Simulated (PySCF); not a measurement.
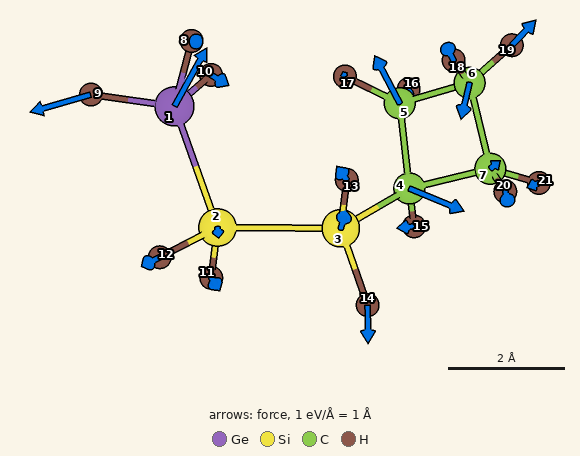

Starting geometry of C$_{4}$H$_{14}$GeSi$_{2}$ with the computed forces as blue arrows. A ball-and-stick model, seen at a tilt.

The start comes from GFN2-xTB. Its atoms were then displaced at random by about 0.01 Å.

Method: PBE0-D3(BJ)/def2-SVP geometry optimisation, gas phase in PySCF. 

What follows when this structure is relaxed?

It isn't relaxed: the largest force vector, on Ge1, is 1.19 eV/Å. The final displacements have little in common with the starting forces (cosine between the two patterns 0.15). After 10 geometry steps the energy has fallen by 26.2 kJ/mol. H9 moves most after the best rigid fit: 0.36 Å. Largest moves by element: H 0.36 Å, C 0.19 Å, Ge 0.13 Å, Si 0.11 Å. Some distances before and after: Ge1–Si2 2.332 → 2.385 Å, Ge1–H9 1.490 → 1.541 Å, Si3–H14 1.463 → 1.499 Å, Si2–H12 1.470 → 1.498 Å. Among the angles between lasting bonds that change: Si2–Ge1–H9 119.2° → 111.3°, H8–Ge1–H10 101.0° → 108.0°, H8–Ge1–H9 101.8° → 108.2°. Cost: 7.1 min on 1 thread of Arm Neoverse N1, with other jobs on the host.
